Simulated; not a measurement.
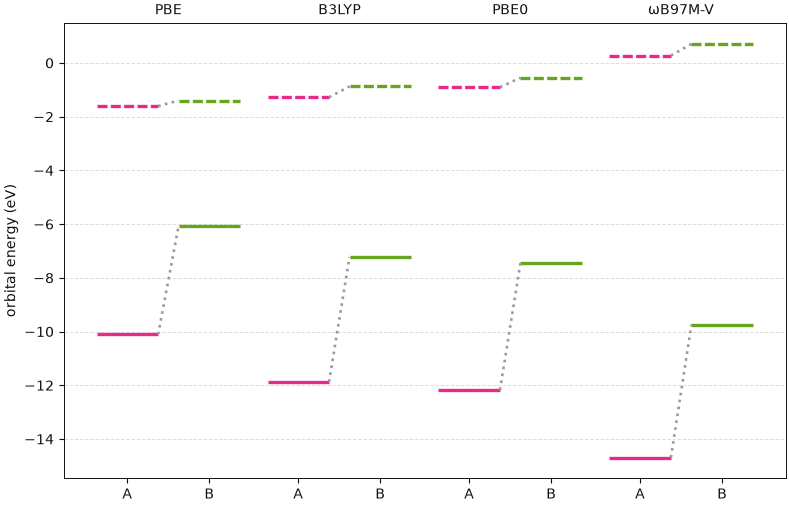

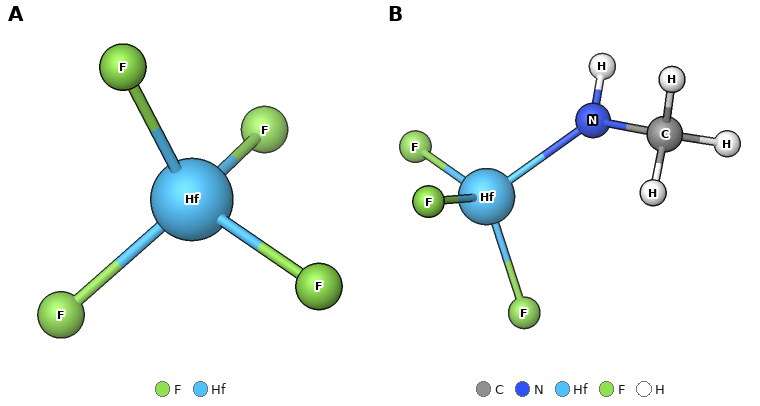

One change: A, HfF₄ (SMILES [F][Hf]([F])([F])[F]), becomes B, CH₄F₃HfN (SMILES C[NH][Hf]([F])([F])[F]). F on Hf is replaced by CH₄N (bound through N). HOMO (solid) and LUMO (dashed) computed in def2-TZVPP at PBE0-D4/def2-TZVP geometries, both minima by their frequencies, gas phase. Empty levels above zero depend strongly on the basis.

**What does the change do to HOMO and LUMO?**

PBE: the HOMO rises by 4.05 eV, the LUMO rises by 0.21 eV, and the separation goes from 8.50 to 4.66 eV. B3LYP: the HOMO rises by 4.65 eV, the LUMO rises by 0.41 eV, and the separation goes from 10.59 to 6.35 eV. PBE0: the HOMO rises by 4.73 eV, the LUMO rises by 0.35 eV, and the separation goes from 11.27 to 6.89 eV. ωB97M-V: the HOMO rises by 4.95 eV, the LUMO rises by 0.43 eV, and the separation goes from 14.96 to 10.45 eV.

**Do the functionals agree on the effect?**

They agree on the direction for both levels; the HOMO shift lies between 4.05 and 4.95 eV and the LUMO shift between 0.21 and 0.43 eV, while the separations themselves differ by up to 6.5 eV between functionals.

Known limits of this run: core potentials past krypton; spin-orbit coupling is left out, and with Hf it can shift these values.
